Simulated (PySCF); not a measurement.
NMR shielding calculation, with input and output: C$_{2}$H$_{8}$AlBrS

The run: NMR shielding calculation of C$_{2}$H$_{8}$AlBrS. Method and program: GIAO PBE0/pcSseg-1 NMR shielding, non-relativistic, gas phase (PySCF 2.14.0).

The geometry comes from this level: GFN2-xTB, MD frame at 625 fs, 600 K. It belongs to a series of runs on one base structure; here: MD frame at 625 fs, 600 K. Figures and captions count atoms from 1; the log counts them from 0 in places.

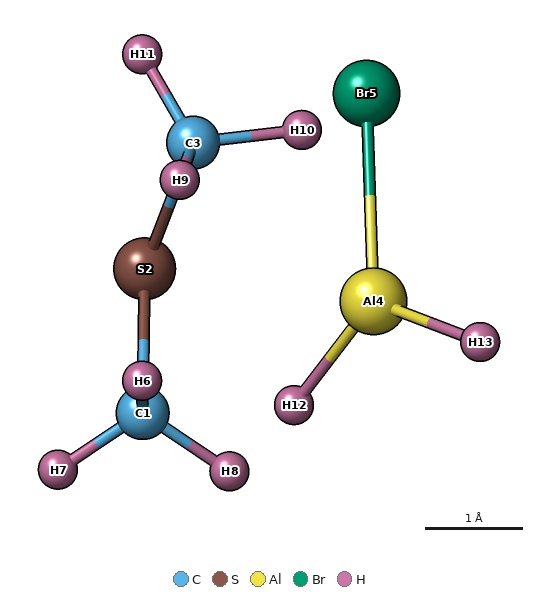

*The structure as given in the input (ball-and-stick view, seen at a tilt; atoms are numbered from 1 in the order of the input). Sticks mark near contacts.*

Bond lengths as drawn: Al–Br 2.33 Å, Al–H 1.60 to 1.66 Å, C–H 1.08 to 1.15 Å and C–S 1.79 to 1.85 Å.

## Input file
```
{"job": {"kind": "nmr", "xc": "PBE0", "basis": "pcSseg-1", "pop": false}, "charge": 0, "multiplicity": 1}
C     -2.092600    -1.624400     0.437500
S     -1.113600    -0.426100    -0.573000
C     -1.745300     1.164200    -0.056700
Al     1.425400    -0.424600     0.704200
Br     2.207400     1.410400    -0.500900
H     -2.978300    -1.096700     0.838400
H     -2.319700    -2.471900    -0.225900
H     -1.430600    -2.004700     1.244400
H     -2.677600     0.964600     0.448100
H     -1.009500     1.554600     0.730100
H     -1.772100     1.834900    -0.914800
H      1.666300    -1.827500    -0.015500
H      1.005000    -0.293400     2.308800
```

The first line tells a small driver script what to run in PySCF; the rest is the geometry in Å.

Machine: 1 CPU thread, shared host.

Launched with:
```bash
OMP_NUM_THREADS=1 python <driver script> task.json out
```

## Log
```
coarse grid: 50136 points
cycle   1  E = -3294.8609067427  dE = -1.270e+00  |g| = 6.976e-01  |ddm| = 3.124e+00
cycle   2  E = -3294.8759364575  dE = -1.503e-02  |g| = 3.069e-01  |ddm| = 5.739e-01
cycle   3  E = -3294.8857016336  dE = -9.765e-03  |g| = 8.570e-02  |ddm| = 2.957e-01
cycle   4  E = -3294.8875547169  dE = -1.853e-03  |g| = 2.787e-02  |ddm| = 1.063e-01
cycle   5  E = -3294.8877152142  dE = -1.605e-04  |g| = 3.081e-03  |ddm| = 2.447e-02
cycle   6  E = -3294.8877173690  dE = -2.155e-06  |g| = 8.260e-04  |ddm| = 4.319e-03
final grid: 102104 points
cycle   7  E = -3294.8877599568  dE = -4.124e-09  |g| = 8.799e-04  |ddm| = 2.308e-03
cycle   8  E = -3294.8877598820  dE =  7.471e-08  |g| = 1.034e-03  |ddm| = 2.239e-03
cycle   9  E = -3294.8877601713  dE = -2.893e-07  |g| = 7.185e-05  |ddm| = 1.175e-03
cycle  10  E = -3294.8877601727  dE = -1.359e-09  |g| = 7.765e-06  |ddm| = 7.579e-05
cycle  11  E = -3294.8877601727  dE = -2.092e-11  |g| = 3.241e-06  |ddm| = 1.300e-05
```

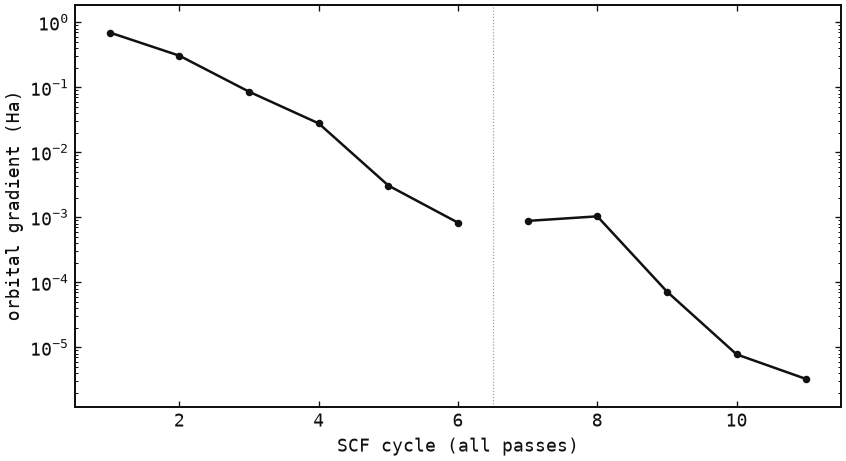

*Convergence of the self-consistent field: orbital gradient against the SCF cycle. The dotted line marks the change from a coarse to the final integration grid.*

The first 6 cycles use a coarse grid, the final grid takes over at cycle 7, and the field converges after 11 cycles in all.

```
converged SCF energy = -3294.8877601727

GIAO shielding tensors (ppm)
atom      isotropic    diamagn.    paramagn.     s11        s22        s33       span
  0 C      154.437     254.483    -100.046    118.413    157.885    187.015     68.602
  1 S      596.924    1060.490    -463.565    436.198    611.311    743.264    307.067
  2 C      159.188     255.303     -96.115    132.251    161.267    184.045     51.794
  3 Al     388.007     792.981    -404.974    367.683    379.155    417.181     49.499
  4 Br    2712.154    3126.128    -413.974   2413.837   2815.353   2907.272    493.435
  5 H       29.674      29.879      -0.205     25.306     27.766     35.949     10.643
  6 H       28.522      29.312      -0.790     23.349     25.760     36.456     13.107
  7 H       28.083      30.642      -2.558     22.161     27.522     34.568     12.407
  8 H       30.207      31.569      -1.362     25.036     28.880     36.707     11.671
  9 H       27.097      30.732      -3.635     21.026     27.789     32.477     11.451
 10 H       28.721      30.386      -1.664     24.653     25.430     36.080     11.427
 11 H       26.136      28.877      -2.741     22.505     24.872     31.031      8.526
 12 H       25.801      27.912      -2.112     22.549     24.499     30.353      7.804
```

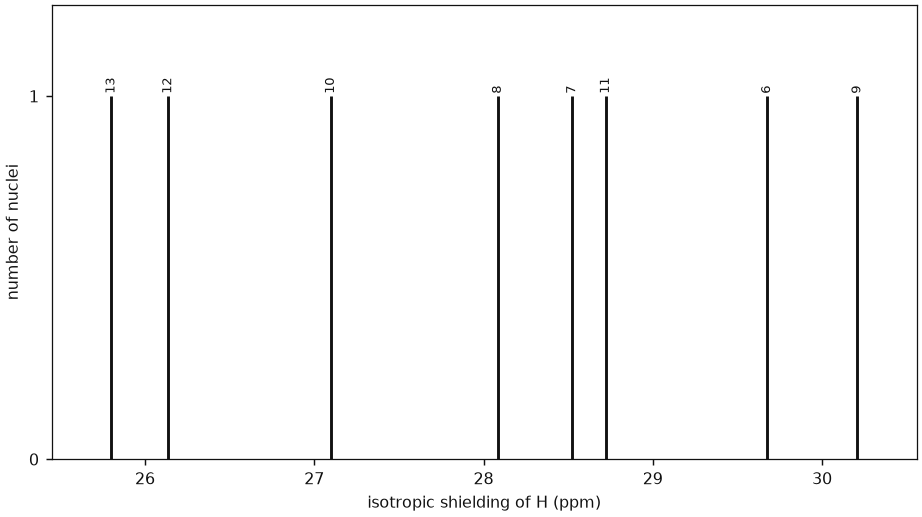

*Isotropic shieldings of the hydrogen nuclei in this fixed geometry, labelled by atom number; shielding grows to the right, so chemical shift grows to the left.*

The least shielded is H13 (25.8 ppm), the most shielded H9 (30.2 ppm).

## Key numbers

```tsv
quantity	value
outcome	converged
total energy	−3294.887760 hartree
HOMO	−7.48 eV
LUMO	−0.62 eV
dipole moment	4.82 D
isotropic shielding, C	154.4 to 159.2 ppm
isotropic shielding, S	596.9 ppm
isotropic shielding, Al	388.0 ppm
isotropic shielding, Br	2712.2 ppm
isotropic shielding, H	25.8 to 30.2 ppm
wall time	48 s
peak memory	0.85 GiB
```

## Remarks

Spin–orbit coupling is left out, which matters for the heavy atoms.

Hardware used: one thread of Intel Xeon at 2.5 GHz. The machine was shared with other jobs.
